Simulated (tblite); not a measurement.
**Saddle-point search of C$_{3}$H$_{3}$FO$_{2}$**

- system: C$_{3}$H$_{3}$FO$_{2}$
- method: GFN2-xTB saddle search (eigenvector following) and harmonic vibrations, gas phase (tblite 0.8.0)

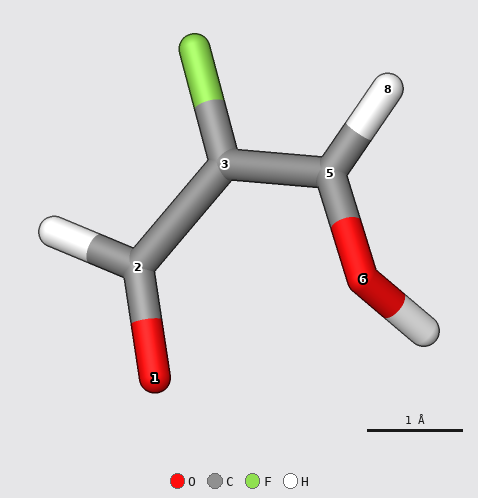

*The input geometry (stick view, seen at a tilt; atoms are numbered from 1 in the order of the input).*

Bond lengths as drawn: C–C 1.34 to 1.47 Å, C–F 1.35 Å, C–H 1.09 to 1.11 Å, C–O 1.20 to 1.35 Å and H–O 0.96 Å.

Input file
```
{"job": {"xc": "GFN2-xTB", "basis": "xTB", "kind": "saddle"}, "charge": 0, "multiplicity": 1}
O     -1.866250    -0.585994     0.442245
C     -1.371044     0.447363     0.080037
C      0.056113     0.645408    -0.196274
F      0.356609     1.839775    -0.752464
C      1.055020    -0.224544     0.015310
O      0.899262    -1.384572     0.682365
H     -1.968124     1.359723    -0.103941
H      2.070635     0.046961    -0.272029
H      0.767779    -2.144120     0.104752
```

The first line tells a small driver script what to run in tblite; the rest is the geometry in Å.

Launch command:
```bash
OMP_NUM_THREADS=1 python <driver script> task.json out
```

Output
```
step      E/eV     max force
  0    -564.57374   0.0434
  1    -564.57355   0.0206
  2    -564.57356   0.0010
lowest wavenumbers (cm-1): -587.1 146.9 154.6 283.5 349.9 371.2
```

Trajectory as extended XYZ (Å, eV, eV/Å), 3 frames, from step=0 to step=2
```
9
Properties=species:S:1:pos:R:3:forces:R:3 step=0 energy=-564.57374
O    -1.8662   -0.5860    0.4422   -0.0110  -0.0130   0.0060
C    -1.3710    0.4474    0.0800    0.0080   0.0060  -0.0010
C     0.0561    0.6454   -0.1963    0.0000  -0.0090   0.0040
F     0.3566    1.8398   -0.7525   -0.0030  -0.0180  -0.0090
C     1.0550   -0.2245    0.0153    0.0080   0.0130   0.0110
O     0.8993   -1.3846    0.6824    0.0180   0.0000  -0.0030
H    -1.9681    1.3597   -0.1039    0.0110  -0.0070  -0.0020
H     2.0706    0.0470   -0.2720    0.0040   0.0060   0.0070
H     0.7678   -2.1441    0.1048   -0.0340   0.0230  -0.0140
9
Properties=species:S:1:pos:R:3:forces:R:3 step=1 energy=-564.57355
O    -1.8688   -0.5805    0.4549    0.0010   0.0040  -0.0010
C    -1.3716    0.4483    0.0827   -0.0020  -0.0020   0.0010
C     0.0558    0.6457   -0.1933   -0.0010   0.0010   0.0000
F     0.3553    1.8374   -0.7549    0.0000   0.0000   0.0000
C     1.0540   -0.2242    0.0193    0.0000  -0.0020   0.0020
O     0.8878   -1.3860    0.6807    0.0000  -0.0130  -0.0160
H    -1.9672    1.3588   -0.1141    0.0010  -0.0020   0.0000
H     2.0707    0.0431   -0.2682   -0.0010   0.0000   0.0010
H     0.7838   -2.1425    0.0928    0.0010   0.0150   0.0130
9
Properties=species:S:1:pos:R:3:forces:R:3 step=2 energy=-564.57356
O    -1.8691   -0.5800    0.4557    0.0000   0.0000   0.0000
C    -1.3717    0.4486    0.0828    0.0000   0.0000   0.0000
C     0.0557    0.6457   -0.1930    0.0000   0.0000   0.0000
F     0.3555    1.8375   -0.7543    0.0000   0.0000   0.0000
C     1.0538   -0.2243    0.0193    0.0000   0.0000   0.0000
O     0.8877   -1.3863    0.6802   -0.0010   0.0000   0.0000
H    -1.9673    1.3587   -0.1152    0.0000   0.0000   0.0000
H     2.0705    0.0429   -0.2684    0.0000   0.0000   0.0000
H     0.7849   -2.1428    0.0929    0.0000   0.0000   0.0000
```

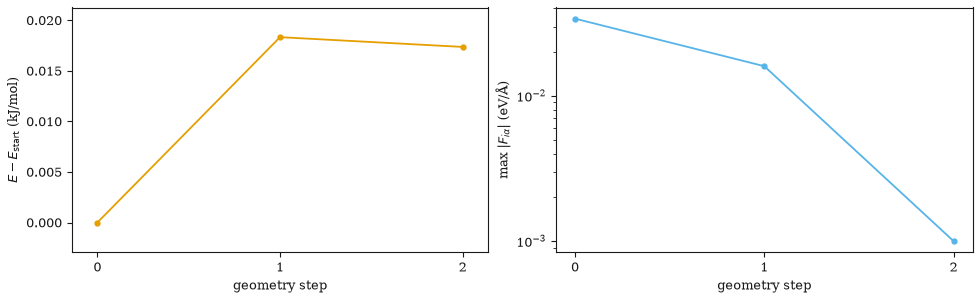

*Progress of the saddle-point search, step by step (steps are counted from 0).*

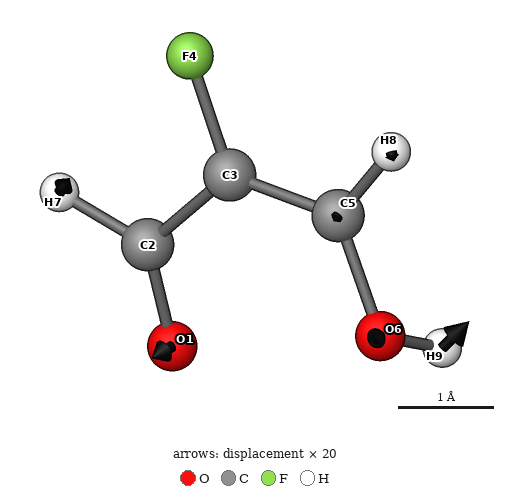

*The starting structure with the displacements as black arrows, magnified 20 times (ball-and-stick view, seen at a tilt). The two geometries are laid on each other by the best rigid fit.*

After 2 geometry steps the energy has risen by 0.02 kJ/mol. Largest force component: 0.034 eV/Å at the start, 0.001 eV/Å at the end. The largest move after the best rigid fit is that of H9, 0.021 Å. Largest moves by element: H 0.021 Å, O 0.015 Å, C 0.004 Å, F 0.003 Å. (Atoms are counted from 1 in the order of the input.)

Summary

| quantity | value |
| --- | --- |
| outcome | converged |
| total energy | −564.5736 eV |
| point group | C1 |
| hardware | 1 CPU thread, shared host |
| wall time | 0.7 s |
| peak memory | 0.19 GiB |

Hardware: one thread of Arm Neoverse V1. The machine was shared with other jobs.
